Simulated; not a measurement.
# ZrSe2 (2H monolayer): band edges against the vacuum level, part 2 of 2

Aim: where the band edges of ZrSe2 (2H monolayer) lie below the vacuum, level by level.

Density functionals and G0W0, plane waves, PAW, Coulomb interaction cut off across the vacuum. Known limits of the many-body steps: not at the basis limit; coarse mesh for a sheet; no spin-orbit coupling.

So far. Step 4 (PBE0, 6×6×1 mesh): The gap stands +1.42 eV against PBE. Step 5 (G0W0@PBE, 135 bands, 6×6×1 mesh): The gap on the mesh goes from 0.91 eV to 1.82 eV, a correction of +0.91 eV, though a band edge has moved to another state. The start differs from the 0.80 eV found before because this mesh misses an edge.

## (6) G0W0@PBE, 342 bands, 6×6×1 mesh

Level of this step: G0W0 on PBE, plane waves, PAW; PAW set soft_1.

Bands and screening cutoff are moved together, since each hides the error of the other.

Contents of input.yaml:

```yaml
crystal:
  lattice:
    - [3.706453634, 0.0, 0.0]
    - [-1.853226817, 3.209883005, 0.0]
    - [0.0, 0.0, 29.9]
  atoms:
    - { symbol: Zr, position: [0.3333333333, 0.6666666667, 0.5] }
    - { symbol: Se, position: [0.6666666667, 0.3333333333, 0.5564375631] }
    - { symbol: Se, position: [0.6666666667, 0.3333333333, 0.4435624369] }
  periodic: [true, true, false]
kpoints:
  mp_grid: { grid: [6, 6, 1] }
hamiltonian:
  xc: pbe
  pseudopotentials: { kind: paw, paw: { folder: soft_1 } }
scf:
  occupations: { method: fixed }
gw:
  n_empty_bands: 320
  ecut_chi: 54.0
  qp_bands: [v2, c2]
  qp_kpoints: band_edges
  screening: { model: contour_deformation }
```

Launch:

```bash
$ dft run input.yaml --threads 4 --pin off --max-ram 17510MiB --backend cpu --events-out ev --progress --plain --runs-dir out
```

Numbers of over 12 decimals in the logs are rounded to 6 here.

What it wrote:

```text
[...]
Crystal: 3 atoms, lattice volume = 355.729 Å³
Basis set: ecut = 420 eV, 6999 PW (Γ)
Bands: 27, of which v1, the nominal top of the filled ones, is band 22 counted from 1 (21 counted from 0)
Symmetry: 12 space group operations
[...]
k-points: 7 of 36 (time reversal used)
[...]
3    24     -2.7818   -11.2413    -5.6823   -17.8060  0.6917    -1.7750    -1.8993  root ?
[...]
6    21     -7.7989   -16.9329     2.5897   -13.8987  0.6473    -8.2513    -8.2434  root
     6    22     -6.9168   -17.6493     2.1548   -15.1524  0.6778    -7.2683    -7.2590  root
     6    23     -4.8085    -9.9179    -4.5541   -15.1664  0.6875    -4.0628    -4.1141  root
     6    24     -3.5147    -9.7618    -5.5865   -16.1621  0.7532    -2.6404    -2.7009  root
[key lines of the parts left out:]
SCF converged after 8 iterations
Free energy (F): -15125.675146 eV
Fermi energy:    -6.379418 eV
```

Wall time 2 min (4 threads of Arm Neoverse V2, shared host); peak memory 3.1 GiB; 7.6 min of CPU time.

This step gave:

```yaml
bands_summed: 342
plane_waves_in_the_screening_matrix: 311
g0w0_gap_on_the_mesh: 1.854 eV
k_of_the_valence_top: 0.1667, 0.1667, 0
k_of_the_conduction_bottom: 0, -0.5, 0
starting_gap_on_the_mesh: 0.9092 eV
least_direct_g0w0_gap_on_the_computed_points: 2.146 eV
```

Against the run with 6×6×1 mesh, 113 empty bands, screening to 27 eV, PAW set soft_1 files, the gap moves by +0.04 eV.

## (7) G0W0@PBE, 711 bands, 6×6×1 mesh

Edit input.yaml of step 6 so:

```diff
@@ -17,5 +17,6 @@
   occupations: { method: fixed }
+  convergence: { dr2_threshold: 1.0e-10 }
 gw:
-  n_empty_bands: 320
-  ecut_chi: 54.0
+  n_empty_bands: 689
+  ecut_chi: 90.0
   qp_bands: [v2, c2]
```

What it wrote:

```text
[...]
Crystal: 3 atoms, lattice volume = 355.729 Å³
Basis set: ecut = 420 eV, 6999 PW (Γ)
Bands: 27, of which v1, the nominal top of the filled ones, is band 22 counted from 1 (21 counted from 0)
Symmetry: 12 space group operations
[...]
k-points: 7 of 36 (time reversal used)
[...]
1    24     -2.8734   -11.0481    -4.2162   -15.9109  0.7102    -2.1908    -2.2268  root
[...]
6    21     -7.7991   -16.9330     2.4053   -13.8988  0.6431    -8.4299    -8.4281  root
     6    22     -6.9170   -17.6494     1.9463   -15.1524  0.6736    -7.4960    -7.4676  root
     6    23     -4.8087    -9.9179    -4.7070   -15.1664  0.6835    -4.2398    -4.2672  root
     6    24     -3.5149    -9.7617    -5.7479   -16.1621  0.7487    -2.8456    -2.8625  root
[key lines of the parts left out:]
SCF converged after 10 iterations
Free energy (F): -15125.675146 eV
Fermi energy:    -6.379630 eV
```

The job ended after 11 min (4 threads; peak memory 8.7 GiB; 41 min of CPU time).

Numbers from this step:

```yaml
bands_summed: 711
plane_waves_in_the_screening_matrix: 665
g0w0_gap_on_the_mesh: 1.935 eV
k_of_the_valence_top: 0.1667, 0.1667, 0
k_of_the_conduction_bottom: 0, -0.5, 0
starting_gap_on_the_mesh: 0.9092 eV
least_direct_g0w0_gap_on_the_computed_points: 2.230 eV
```

Against the run with 6×6×1 mesh, 320 empty bands, screening to 54 eV, PAW set soft_1 files, the gap moves by +0.08 eV.

## (8) Edges on one scale

Energies in eV below the vacuum level of the top face. Times are wall times on 4 threads of Arm Neoverse V2, shared host, good to a factor of about two.

| level | mesh | ionisation potential | electron affinity | difference | time |
| --- | --- | --- | --- | --- | --- |
| PBE | 6×6×1 | 6.31 | 5.51 | 0.80 | 3.9 s |
| HSE06 | 6×6×1 | 6.96 | 5.42 | 1.53 | 84 s |
| PBE0 | 6×6×1 | 7.31 | 5.09 | 2.22 | 83 s |
| G0W0@PBE, 135 bands | 6×6×1 | 6.50 | 4.68 | 1.82 | 25 s |
| G0W0@PBE, 342 bands | 6×6×1 | 6.79 | 4.93 | 1.85 | 2 min |
| G0W0@PBE, 711 bands | 6×6×1 | 7.00 | 5.06 | 1.94 | 11 min |

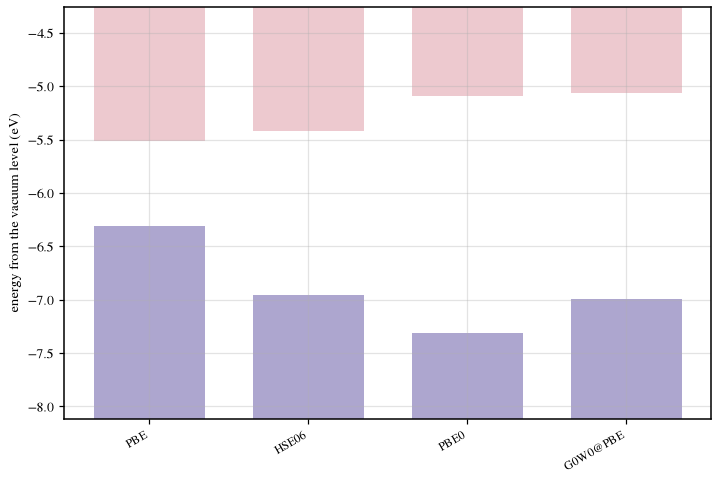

Valence (lower) and conduction (upper) bands against the vacuum level.

## (9) What came out

* PBE: IP 6.31 eV, EA 5.51 eV
* HSE06: IP 6.96 eV, EA 5.42 eV
* PBE0: IP 7.31 eV, EA 5.09 eV
* G0W0@PBE, 711 bands (short of the band limit): IP 7.00 eV, EA 5.06 eV
* estimated G0W0 limit: IP 7.19 eV, EA 5.18 eV
* known limits: not at the basis limit; coarse mesh for a sheet; no spin-orbit coupling

**Reading.** From 135 to 711 bands the ionisation potential grows by +0.50 eV while the gap changes by +0.12 eV. A line in one over the bands estimates limits of 7.19 eV and 5.18 eV; the pair below gives 6.97 eV for the first, so the estimate is still climbing and is likely low. The 6×6×1 mesh misses a band edge: over a band path and the mesh of a run apart the PBE gap is 0.80 eV, so the G0W0 gap over the zone may lie about 0.11 eV below its value on the mesh. Absolute G0W0 levels, the valence edge above all, usually converge more slowly with bands than the gap, and all values hold for this one mesh. The mesh in the plane is coarse for a sheet; gap and any exciton binding can still move on denser ones. The many-body steps are scalar-relativistic: spin-orbit coupling is not in them.

[Paths, hosts, dates, memory and timing lines, banners, echoed tables and standing remarks are left out of the program output.]

[Logs are printed without paths, hosts, clocks, repeated set-up lines and the standing remarks that a program may print on its own settings, such as how far it seeks lower states.]

[Runs of the session that timed out or met a known fault of the program may be left out.]

[Cells called generated may have been cut or substituted from an entry of the Crystallography Open Database or the Materials Project.]

[Hosts, paths, dates, database ids (printed as entryN), source tags and the programs' standing remarks are cut or masked in the printed files.]
